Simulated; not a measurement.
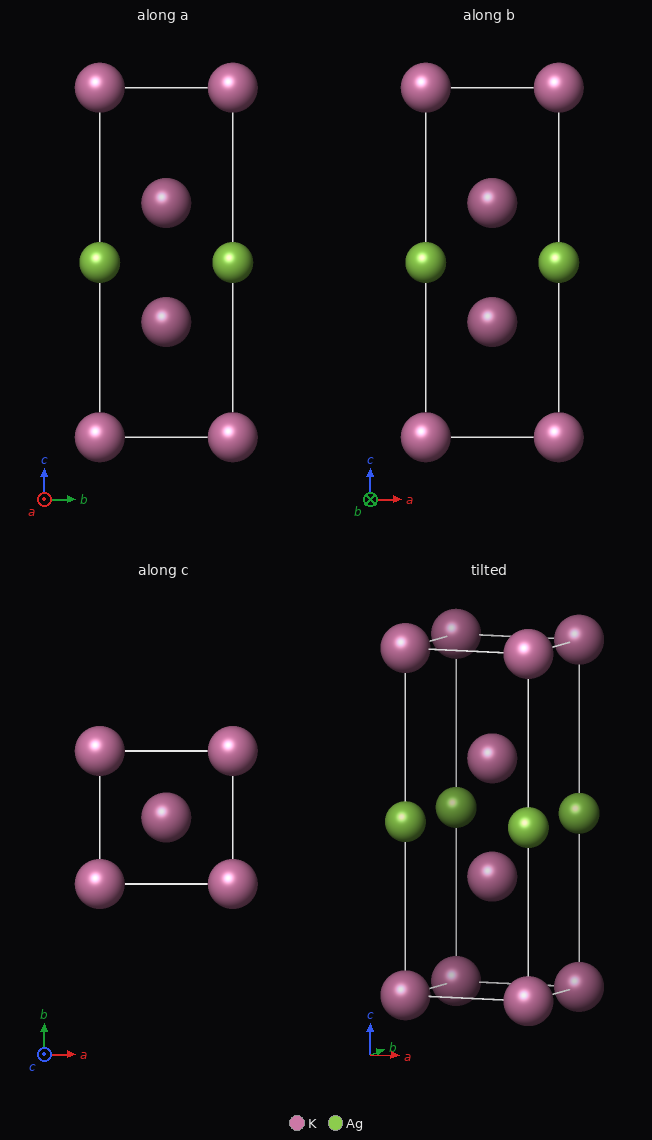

A spheres-only rendering, viewed along the a axis, along the b axis, along the c axis and slightly off an axis. The wireframe shows the conventional unit cell.

Lattice parameters: a = 4.3291 Å, b = 4.3291 Å, c = 11.3782 Å, α = 90.000°, β = 90.000°, γ = 90.000°.

> From the views, write a CIF with its space group and independent sites, with free fractional coordinates to two decimals.

```cif
data_structure
_symmetry_space_group_name_H-M 'P 4/m m m'
_symmetry_Int_Tables_number 123
_cell_length_a 4.3291
_cell_length_b 4.3291
_cell_length_c 11.3782
_cell_angle_alpha 90.000
_cell_angle_beta 90.000
_cell_angle_gamma 90.000
_cell_volume 213.24
loop_
_atom_site_label
_atom_site_type_symbol
_atom_site_symmetry_multiplicity
_atom_site_Wyckoff_symbol
_atom_site_fract_x
_atom_site_fract_y
_atom_site_fract_z
_atom_site_occupancy
K1 K 2 h 0.50 0.50 0.33 1
K2 K 1 a 0.00 0.00 0.00 1
Ag1 Ag 1 b 0.00 0.00 0.50 1
```

Provenance: a structure type filled with these elements by a generator (whether the compound takes this form wasn't checked). Earlier steps of the study may have refined or changed the cell and positions. It was set up as input for a calculation with the program.

The PBE phonon run behind this was stopped at its time limit after 2.7 min of wall time on one thread of Arm Neoverse V2, with a peak memory of 1.3 GiB. Command: `dft run input.yaml --threads 1 --pin off --max-ram 2048MiB --backend cpu --events-out ev --progress --plain --runs-dir out`. The host was shared with other jobs. The program was a development build.
